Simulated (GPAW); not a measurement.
## Run report: PH₃O, geometry relaxation (part 1 of 5)

PH₃O, SMILES O=[PH3], computed with OLYP/plane waves, scalar-relativistic datasets (GPAW 26.7.0).

The geometry comes from this level: GFN2-xTB.

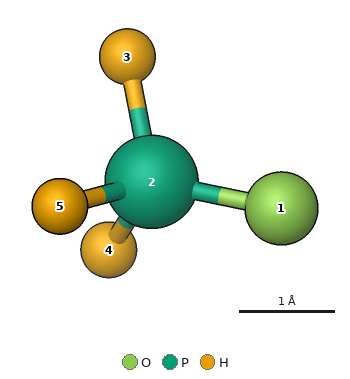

Fig. 1: The starting structure (ball-and-stick view, seen at a tilt; atoms are numbered from 1 in the order of the input).

Input file (h3op_relax.py):
```python
from ase import Atoms
from ase.io import write
from ase.optimize import FIRE2
from gpaw import GPAW, PW, setup_paths
from gpaw.atom.configurations import parameters
from gpaw.atom.generator import Generator

# Geometry
system = Atoms(["O", "P", "H", "H", "H"],
    positions=[[ -1.381960,  -0.328270,   0.532950],
               [ -0.058510,  -0.014650,   0.022530],
               [  0.807060,   0.564860,   0.939400],
               [  0.663660,  -1.098320,  -0.454890],
               [ -0.030250,   0.876380,  -1.039990]])
system.set_cell([13.0, 13.0, 13.0])
system.center()

# Generate the setups first
for symbol in ["H", "O", "P"]:
    Generator(symbol, xcname="GGA_X_OPTX+GGA_C_LYP", scalarrel=True, nofiles=True, txt=None).run(**parameters[symbol])
setup_paths.insert(0, ".")

# DFT calculator
gpaw_calc = GPAW(mode=PW(400), xc="GGA_X_OPTX+GGA_C_LYP", maxiter=100, txt="-")
system.calc = gpaw_calc

opt = FIRE2(system, trajectory="h3op.traj")
converged = opt.run(fmax=0.05, steps=100)
print("Converged:", converged)
print(f"Final energy: {system.get_potential_energy():.5f} eV")
print(f"r(H4-P1)                {system.get_distance(4, 1):.4f} Ang")
print(f"r(H2-P1): {system.get_distance(2, 1):.4f} Ang")
write("relaxed.xyz", system)
```

Command:
```bash
OMP_NUM_THREADS=1 python h3op_relax.py
```

The program's output:
```
__  _  _
 | _ |_)|_||  |
 |__||  | ||/\| - 26.7.0

units:  Angstrom and eV
cores:  1
OpenMP: False

Versions:
  Python: 3.12.14
  ASE:    3.29.0
  Numpy:  2.5.5
  Scipy:  1.18.1
  Libxc:  7.0.0

        _gpaw.cpython-312-aarch64-linux-gnu.so

Input parameters:
  mode=PW(ecut=400.0),
  maxiter=100,
  xc=XC(name='GGA_X_OPTX+GGA_C_LYP')

Diagonalizing LCAO Hamiltonian
Converting LCAO to pw mode
         .-------------------------------.
        /|                               |
       / |                               |
      /  |                               |
     /   |                               |
    /    |                               |
   /     |                               |
  /      |                               |
 *       |                               |
 |       |                               |
 |       |              H                |
 |       |        O                      |
 |       |            P                  |
 |       |            HH                 |
 |       |                               |
 |       |                               |
 |       .-------------------------------.
 |      /                               /
 |     /                               /
 |    /                               /
 |   /                               /
 |  /                               /
 | /                               /
 |/                               /
 *-------------------------------*

Atoms  # Å, Bohr magnetons
|   | symbol |        x |        y |        z |    initial magnetic moments |
|---|--------|----------|----------|----------|-----------------------------|
| 0 |      O | 5.405490 | 6.282700 | 7.083245 | ( 0.0000,  0.0000,  0.0000) |
| 1 |      P | 6.728940 | 6.596320 | 6.572825 | ( 0.0000,  0.0000,  0.0000) |
| 2 |      H | 7.594510 | 7.175830 | 7.489695 | ( 0.0000,  0.0000,  0.0000) |
| 3 |      H | 7.451110 | 5.512650 | 6.095405 | ( 0.0000,  0.0000,  0.0000) |
| 4 |      H | 6.757200 | 7.487350 | 5.510305 | ( 0.0000,  0.0000,  0.0000) |

Unit cell  # Å
| periodic |         x |         y |         z |   lengths |    angles |
|----------|-----------|-----------|-----------|-----------|-----------|
|       no | 13.000000 |  0.000000 |  0.000000 | 13.000000 | 90.000000 |
|       no |  0.000000 | 13.000000 |  0.000000 | 13.000000 | 90.000000 |
|       no |  0.000000 |  0.000000 | 13.000000 | 13.000000 | 90.000000 |

Number of symmetries: 1
Symmetry operations  # r_c * U_cc + t_c -> r_c
|   | kind |            matrix            |
|---|------|------------------------------|
| 0 |  E   |  1, 0, 0,  0, 1, 0,  0, 0, 1 |

BZ-sampling:
  Number of BZ points: 1
  Number of IBZ points: 1

  Monkhorst-Pack size: [1, 1, 1]
  Monkhorst-Pack shift: [0, 0, 0]

K-points  # in reciprocal-cell coordinates
|   |                                coordinates |     weight |
|---|--------------------------------------------|------------|
| 0 | (  0.00000000,   0.00000000,   0.00000000) | 1.00000000 |

Plane wave coefficients: 19924
Cutoff: 400.0 eV

Spin-components: 1 (collinear spins)
Bands:           11
Projectors:      19
Spin-degeneracy: 2
Datatype:        float64

  Storage: CPU
  Wave functions: 3_506_624 bytes (3_506_624 per core)
  Projectors: 8_607_168 bytes (8_607_168 per core)

Parallelization:
  kpt:    1
  domain: 1
  band:   1

Density:
  Valence electrons: 14.0
  Components: 1
  Grid points: [60 60 60]
  Charge: 0.0  # |e|

Potential:
  Grid points: [60 60 60]

species:
  O:
    name:    Oxygen
    Z:       8.0
    valence: 6
    core:    2
    charge:  0.0  # [|e|]
    file:    O.GGA_X_OPTX+GGA_C_LYP
    compensation charges:
      type: gauss
      rc: 0.21  # [Å]
      lmax: 2
    cutoffs:
      filter: 1.17  # [Å]
      core: 0.83  # [Å]
    projectors
    | kind |    occ | energy [eV] | rcut [Å] |
    |------|--------|-------------|----------|
    |   2s |  2.000 |     -24.147 |    0.688 |
    |   2p |  4.000 |      -8.970 |    0.598 |
    |    s |        |       3.065 |    0.688 |
    |    p |        |      18.241 |    0.598 |
    |    d |        |       0.000 |    0.619 |

    Using partial waves for O as LCAO basis

  P:
    name:    Phosphorus
    Z:       15.0
    valence: 5
    core:    10
    charge:  0.0  # [|e|]
    file:    P.GGA_X_OPTX+GGA_C_LYP
    compensation charges:
      type: gauss
      rc: 0.30  # [Å]
      lmax: 2
    cutoffs:
      filter: 1.69  # [Å]
      core: 1.81  # [Å]
    projectors
    | kind |    occ | energy [eV] | rcut [Å] |
    |------|--------|-------------|----------|
    |   3s |  2.000 |     -13.857 |    0.953 |
    |   3p |  3.000 |      -5.382 |    0.953 |
    |    s |        |      13.354 |    0.953 |
    |    p |        |      21.830 |    0.953 |
    |    d |        |       0.000 |    0.953 |

    Using partial waves for P as LCAO basis

  H:
    name:    Hydrogen
    Z:       1.0
    valence: 1
    core:    0
    charge:  0.0  # [|e|]
    file:    H.GGA_X_OPTX+GGA_C_LYP
    compensation charges:
      type: gauss
      rc: 0.15  # [Å]
      lmax: 2
    cutoffs:
      filter: 0.85  # [Å]
      core: 0.53  # [Å]
    projectors
    | kind |    occ | energy [eV] | rcut [Å] |
    |------|--------|-------------|----------|
    |   1s |  1.000 |      -6.487 |    0.476 |
    |    s |        |      20.724 |    0.476 |
    |    p |        |       0.000 |    0.476 |

    Using partial waves for H as LCAO basis

Reference energy: -11387.881676  # eV

eigensolver:
  PPCG
  Converge bands: occupied
  niter=2

density mixing:
  MSR1-Mixer
  Pratt-step length: 0.05
  Maximum mixing coefficient: 0.75
  Old densities: 10
  SVD Regularization: 0.005
  Good broyden scale: 1.0
  Trust region scale: 1.0
  Backstep threshold: 4.0
  History deletion threshold: 6.0
  Fourier metric: weight=20.0, sigma=0.015

occupation numbers:
  # Zero width

poisson solver:
  ecut: 3200.0  # eV

xc functional:
  name: GGA_X_OPTX+GGA_C_LYP with 2 nearest neighbor stencil

Initialization done in: 0.917 s

convergence criteria:
- Maximum [total energy] change in last 3 cyles: 0.0005 eV / valence electron
- Maximum integral of absolute [dens]ity change: 0.0001 electrons / valence electron
- Maximum integral of absolute [eigenst]ate change: 4e-08 eV^2 / valence electron
maximum number of iterations: 100

SCF iterations
|iter     |     time |      energy | eigst |  dens |
|---------|----------|-------------|-------|-------|
|iter:   1| 00:00:01 |  -22.240473 | +0.62 |       |
|iter:   2| 00:00:02 |  -21.878622 | -0.53 | -0.63 |
|iter:   3| 00:00:03 |  -20.192686 | -0.38 | -0.67 |
|iter:   4| 00:00:04 |  -20.154231 | -1.26 | -1.16 |
|iter:   5| 00:00:04 |  -20.129724 | -1.91 | -1.54 |
|iter:   6| 00:00:05 |  -20.131474 | -2.61 | -2.13 |
|iter:   7| 00:00:06 |  -20.131564c| -3.73 | -2.67 |
|iter:   8| 00:00:07 |  -20.131665c| -4.30 | -3.08 |
|iter:   9| 00:00:08 |  -20.131681c| -5.02 | -3.82 |
|iter:  10| 00:00:08 |  -20.131689c| -5.56 | -4.15c|
|iter:  11| 00:00:09 |  -20.131694c| -5.58 | -4.47c|
|iter:  12| 00:00:10 |  -20.131693c| -6.31 | -4.87c|
|iter:  13| 00:00:11 |  -20.131694c| -6.74 | -5.14c|
|iter:  14| 00:00:12 |  -20.131694c| -7.36 | -5.49c|
|iter:  15| 00:00:13 |  -20.131694c| -7.46c| -5.67c|

Converged in 15 steps
SCF loop duration: 11.875 s (0.792 s/step)
Energy contributions relative to reference atoms: (reference = -11387.881676)

Energy contributions:
  Kinetic:          22.677990
  Coulomb:         -20.418487
  Zero:             -0.178515
  External:          0.000000
  Xc:              -22.212682
  Entropy:           0.000000
  Spinorbit:         0.000000
  ----------------------------
  Free energy:     -20.131694
  Extrapolated:    -20.131694

dipole moment: (0.642405, 0.151592, -0.248011)  # |e|*Ang

Fermi level: -3.842
Eigenvalues  # (at kpt = [0.000, 0.000, 0.000])
| band index |      eig [eV] | occ [0-2] |
|------------|---------------|-----------|
|          0 |       -24.724 |     2.000 |
|          1 |       -15.986 |     2.000 |
|          2 |       -10.875 |     2.000 |
|          3 |       -10.866 |     2.000 |
|          4 |        -9.199 |     2.000 |
|          5 |        -6.692 |     2.000 |
|          6 |        -6.685 |     2.000 |
|          7 |        -0.998 |     0.000 |
|          8 |        -0.915 |     0.000 |
|          9 |         0.192 |     0.000 |
|         10 |         0.223 |     0.000 |

Gap: 5.688 eV
Transition (v -> c):
  (s=0, k=0, n=6, [0.00, 0.00, 0.00]) -> (s=0, k=0, n=7, [0.00, 0.00, 0.00])
No difference between direct/indirect transitions
vacuum-level: 0.151  # V

Forces  # eV/Ang
|        x |        y |        z |
|----------|----------|----------|
| -2.96890 | -0.68454 |  0.89270 |  # O    0
|  1.24306 |  0.31958 | -0.46517 |  # P    1
|  0.72236 |  0.36994 |  0.41902 |  # H    2
|  0.64883 | -0.55618 | -0.35946 |  # H    3
|  0.25307 |  0.55540 | -0.69929 |  # H    4

Force computation time: 0.470  # s
       Step     Time          Energy          fmax
FIRE2:    0 00:00:13      -20.131694        3.174881
         .-------------------------------.
        /|                               |
       / |                               |
      /  |                               |
     /   |                               |
    /    |                               |
   /     |                               |
  /      |                               |
 *       |                               |
 |       |                               |
 |       |              H                |
 |       |        O                      |
 |       |            P                  |
 |       |            HH                 |
 |       |                               |
 |       |                               |
 |       .-------------------------------.
 |      /                               /
 |     /                               /
 |    /                               /
 |   /                               /
 |  /                               /
 | /                               /
 |/                               /
 *-------------------------------*

Atoms  # Å, Bohr magnetons
|   | symbol |        x |        y |        z |    initial magnetic moments |
|---|--------|----------|----------|----------|-----------------------------|
| 0 |      O | 5.375801 | 6.275855 | 7.092172 | ( 0.0000,  0.0000,  0.0000) |
| 1 |      P | 6.741371 | 6.599516 | 6.568173 | ( 0.0000,  0.0000,  0.0000) |
| 2 |      H | 7.601734 | 7.179529 | 7.493885 | ( 0.0000,  0.0000,  0.0000) |
| 3 |      H | 7.457598 | 5.507088 | 6.091810 | ( 0.0000,  0.0000,  0.0000) |
| 4 |      H | 6.759731 | 7.492904 | 5.503312 | ( 0.0000,  0.0000,  0.0000) |

Unit cell  # Å
| periodic |         x |         y |         z |   lengths |    angles |
|----------|-----------|-----------|-----------|-----------|-----------|
|       no | 13.000000 |  0.000000 |  0.000000 | 13.000000 | 90.000000 |
|       no |  0.000000 | 13.000000 |  0.000000 | 13.000000 | 90.000000 |
|       no |  0.000000 |  0.000000 | 13.000000 | 13.000000 | 90.000000 |

Initialization done in: 0.605 s

convergence criteria:
- Maximum [total energy] change in last 3 cyles: 0.0005 eV / valence electron
- Maximum integral of absolute [dens]ity change: 0.0001 electrons / valence electron
- Maximum integral of absolute [eigenst]ate change: 4e-08 eV^2 / valence electron
maximum number of iterations: 100

SCF iterations
|iter     |     time |      energy | eigst |  dens |
|---------|----------|-------------|-------|-------|
|iter:   1| 00:00:14 |  -20.296220 | -1.51 |       |
|iter:   2| 00:00:15 |  -20.277627 | -2.93 | -1.63 |
|iter:   3| 00:00:16 |  -20.217688 | -2.15 | -1.67 |
|iter:   4| 00:00:17 |  -20.210180 | -2.83 | -2.08 |
|iter:   5| 00:00:17 |  -20.208526 | -3.33 | -2.45 |
|iter:   6| 00:00:18 |  -20.208270c| -4.18 | -2.62 |
|iter:   7| 00:00:19 |  -20.208281c| -5.07 | -3.41 |
|iter:   8| 00:00:20 |  -20.208289c| -5.24 | -3.73 |
|iter:   9| 00:00:21 |  -20.208283c| -5.49 | -4.23c|
|iter:  10| 00:00:22 |  -20.208284c| -5.89 | -4.50c|
|iter:  11| 00:00:23 |  -20.208283c| -6.02 | -4.78c|
|iter:  12| 00:00:23 |  -20.208282c| -6.63 | -4.81c|
|iter:  13| 00:00:24 |  -20.208282c| -7.39 | -5.35c|
|iter:  14| 00:00:25 |  -20.208282c| -7.56c| -5.36c|

Converged in 14 steps
SCF loop duration: 11.251 s (0.804 s/step)
Energy contributions relative to reference atoms: (reference = -11387.881676)

Energy contributions:
  Kinetic:          17.474855
  Coulomb:         -16.353012
  Zero:             -0.173199
  External:          0.000000
  Xc:              -21.156926
  Entropy:           0.000000
  Spinorbit:         0.000000
  ----------------------------
  Free energy:     -20.208282
  Extrapolated:    -20.208282

dipole moment: (0.686913, 0.162388, -0.263713)  # |e|*Ang

Fermi level: -3.783
Eigenvalues  # (at kpt = [0.000, 0.000, 0.000])
| band index |      eig [eV] | occ [0-2] |
|------------|---------------|-----------|
|          0 |       -24.256 |     2.000 |
|          1 |       -16.111 |     2.000 |
|          2 |       -10.872 |     2.000 |
|          3 |       -10.865 |     2.000 |
|          4 |        -9.139 |     2.000 |
|          5 |        -6.503 |     2.000 |
|          6 |        -6.497 |     2.000 |
|          7 |        -1.069 |     0.000 |
|          8 |        -0.974 |     0.000 |
|          9 |         0.129 |     0.000 |
|         10 |         0.145 |     0.000 |

Gap: 5.428 eV
Transition (v -> c):
  (s=0, k=0, n=6, [0.00, 0.00, 0.00]) -> (s=0, k=0, n=7, [0.00, 0.00, 0.00])
No difference between direct/indirect transitions
vacuum-level: 0.152  # V

Forces  # eV/Ang
|        x |        y |        z |
|----------|----------|----------|
| -0.35492 | -0.10737 | -0.12931 |  # O    0
| -1.28270 | -0.28924 |  0.48241 |  # P    1
|  0.66117 |  0.32898 |  0.35318 |  # H    2
|  0.59585 | -0.46436 | -0.32006 |  # H    3
|  0.26091 |  0.48836 | -0.61620 |  # H    4

Force computation time: 0.570  # s
FIRE2:    1 00:00:26      -20.208282        1.400608
         .-------------------------------.
        /|                               |
       / |                               |
      /  |                               |
     /   |                               |
    /    |                               |
   /     |                               |
  /      |                               |
 *       |                               |
 |       |                               |
 |       |              H                |
 |       |        O                      |
 |       |            P                  |
 |       |            HH                 |
 |       |                               |
 |       |                               |
 |       .-------------------------------.
 |      /                               /
 |     /                               /
 |    /                               /
 |   /                               /
 |  /                               /
 | /                               /
 |/                               /
 *-------------------------------*
```

Timing: the GPAW run behind this (5 atoms in its input) took 3.8 min (wall time) on one thread of Arm Neoverse V2. The host was shared with other jobs, which can slow a run.
